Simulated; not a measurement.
AlPH₅F: several calculations on one system

**1. Relaxation**

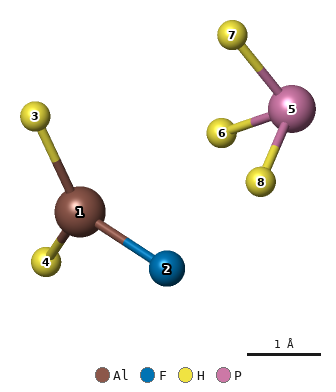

Starting structure of AlPH₅F. The picture is a ball-and-stick view, seen from a free direction.

The run was meant to prepare an end point of a later path (reaction) calculation, from a guessed geometry; whether the relaxed structure still is that end point isn't judged here.

Computed with RKS BLYP-D4/6-31G* in the program.

Input file:
```yaml
crystal:
  periodic: [false, false, false]
  atoms:
    - { symbol: Al, position_ang: [0.019299, 0.153192, 0.010277] }
    - { symbol: F, position_ang: [-0.077099, 0.397545, 1.675667] }
    - { symbol: H, position_ang: [1.463972, 0.177452, -0.648696] }
    - { symbol: H, position_ang: [-1.351051, -0.002891, -0.775126] }
    - { symbol: P, position_ang: [0.179229, -3.076674, 1.294446] }
    - { symbol: H, position_ang: [-0.670461, -2.924966, 0.144189] }
    - { symbol: H, position_ang: [1.377897, -2.795374, 0.554942] }
    - { symbol: H, position_ang: [0.015715, -1.727884, 1.735902] }
basis:
  gaussian: { orbitals: "6-31G*" }
hamiltonian:
  xc: blyp
  dispersion: d4
relax:
  f_tol: 0.03
  max_steps: 50
```

Launched with:
```bash
dft run input.yaml --threads 1 --pin off --max-ram 2048MiB --backend cpu --events-out ev --progress --plain --runs-dir out
```

Predict the outcome.

Answer. The energy falls by 4.16 kJ/mol in 8 accepted moves (9 points after the start). The largest force component goes from 0.23 to 0.0072 eV/Å. The line search rejected the trial step at point 8 of the run, counted from 0. The forces were under the threshold at step 6 (counted from 0), but the run went on from there. The atom that moves furthest after the best rigid fit is H8 (0.31 Å). By element the largest moves are H 0.31 Å, F 0.22 Å, P 0.14 Å, Al 0.05 Å. Near-neighbour distances that change, for instance: Al1–P5 3.479 → 3.446 Å, Al1–F2 1.686 → 1.677 Å, P5–H8 1.429 → 1.436 Å.

Final geometry:

```xyz
8

Al    0.0287    0.1029    0.0195
F    -0.1267    0.6040    1.6120
H     1.4968    0.0661   -0.5919
H    -1.3134   -0.1446   -0.7978
P     0.2138   -3.1391    1.1713
H    -0.7337   -2.7238    0.1719
H     1.3432   -2.6182    0.4522
H     0.0487   -1.9469    1.9543
```

After the run, drawn alike:

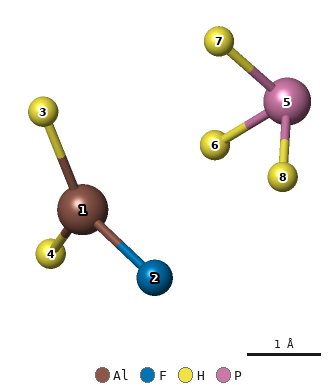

**2. Relaxation**

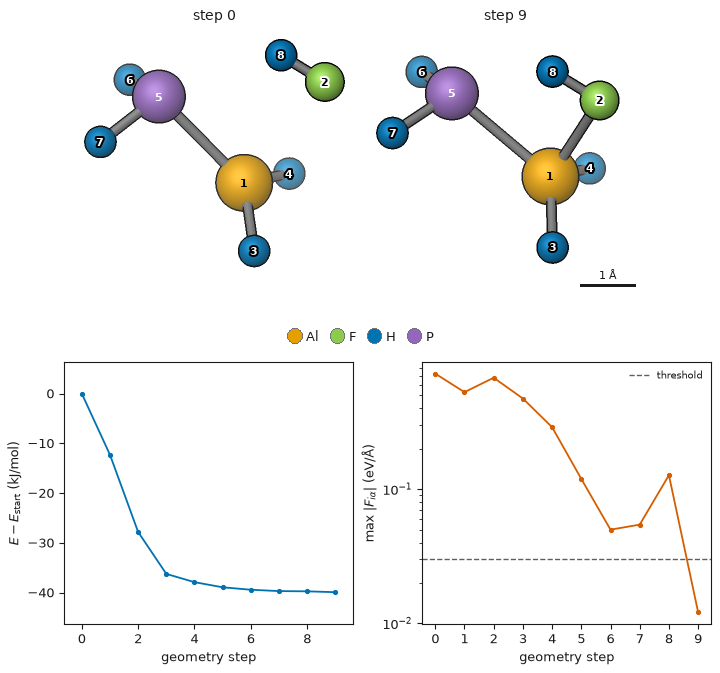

First and last geometry of a relaxation of AlPH5F, with the history of the run. The picture is a ball-and-stick view, seen at a tilt.

The run was meant to prepare an end point of a later path (reaction) calculation, from a guessed geometry; whether the relaxed structure still is that end point isn't judged here.

The calculation used RKS BLYP-D4/6-31G*. Set-up: no spin polarisation; force threshold 0.03 eV/Å; at most 50 steps.

Read the history and describe the run.

It converged. The largest move after the best rigid fit is that of F2, 0.56 Å. By element the largest moves are F 0.56 Å, H 0.54 Å, Al 0.34 Å, P 0.08 Å. Near-neighbour distances that change, for instance: Al1–F2 2.878 → 2.022 Å, Al1–H8 2.951 → 2.291 Å, P5–H8 2.621 → 2.060 Å, Al1–P5 2.301 → 2.411 Å. New bonds form, among them: Al1–F2 (2.88 → 2.02 Å). Among the angles between lasting bonds that change: Al1–P5–H7 100.4° → 108.7°, Al1–P5–H6 101.1° → 108.5°, H6–P5–H7 96.4° → 100.1°. Over 9 geometry steps the energy falls by 39.9 kJ/mol. The largest force component goes from 0.73 to 0.012 eV/Å. Cost: 24 s on 1 thread of Intel(R) Xeon(R) Platinum 8259CL CPU @ 2.50GHz (Skylake/Cascade Lake), with other jobs on the host, peak memory 0.15 GiB.

```json
{"step": "0", "E − E(0), kJ/mol": "0.00", "largest force component, eV/Å": "0.7270"}
{"step": "1", "E − E(0), kJ/mol": "-12.30", "largest force component, eV/Å": "0.5292"}
{"step": "2", "E − E(0), kJ/mol": "-27.83", "largest force component, eV/Å": "0.6781"}
{"step": "3", "E − E(0), kJ/mol": "-36.25", "largest force component, eV/Å": "0.4743"}
{"step": "4", "E − E(0), kJ/mol": "-37.91", "largest force component, eV/Å": "0.2901"}
{"step": "5", "E − E(0), kJ/mol": "-38.95", "largest force component, eV/Å": "0.1193"}
{"step": "6", "E − E(0), kJ/mol": "-39.44", "largest force component, eV/Å": "0.0499"}
{"step": "7", "E − E(0), kJ/mol": "-39.71", "largest force component, eV/Å": "0.0544"}
{"step": "8", "E − E(0), kJ/mol": "-39.76", "largest force component, eV/Å": "0.1272"}
{"step": "9", "E − E(0), kJ/mol": "-39.93", "largest force component, eV/Å": "0.0121"}
```

Limits of the set-up: the start holds two separate molecules, 2.6 Å apart at their closest, whose relative position is a soft coordinate.

**3. Path**

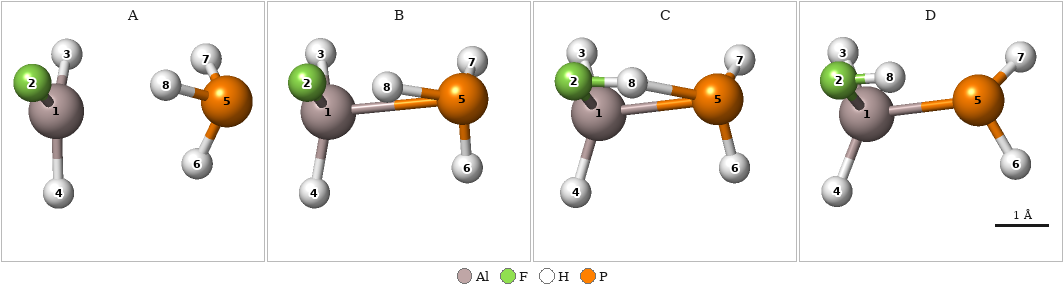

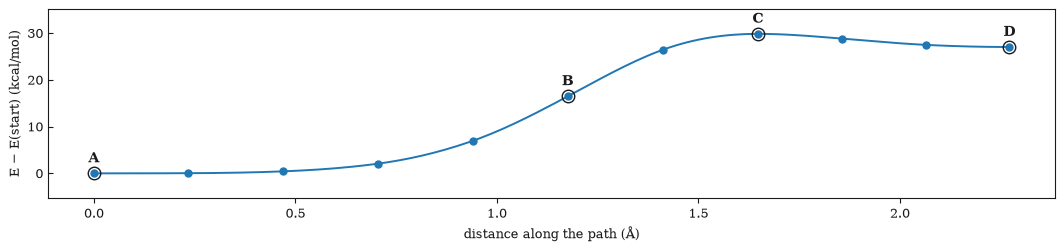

A search for the minimum-energy path of AlPH$_{5}$F, made up at the start of AlH2F and PH₃ by the nudged elastic band. Images are numbered from 0 (start) to 10 (end). Frames A to D are images 0, 5, 7, 10. Style: ball-and-stick. Shown at a tilt.

Computed with RKS BLYP-D4/6-31G*. Run with 9 movable images; climbing image; force threshold 0.05 eV/Å; iteration limit 60; starting path through a guess of the saddle point.

Read off the barrier and say what moves.

Answer. Breaking: P5–H8 (1.44 → 1.82 at the top → 2.06 Å). Forming: Al1–P5 (3.45 → 2.56 at the top → 2.41 Å), F2–H8 (2.58 → 1.12 at the top → 1.02 Å). Forward barrier 29.9 kcal/mol, backward barrier 2.8 kcal/mol, with image 7 at the top; the reaction energy is +27.0 kcal/mol. The band is converged. At the top, the vibrational analysis gives one imaginary mode (577i cm⁻¹), as a transition state must have.

Limits of the set-up: the start holds two separate molecules, 2.6 Å apart at their closest, whose relative position is a soft coordinate.
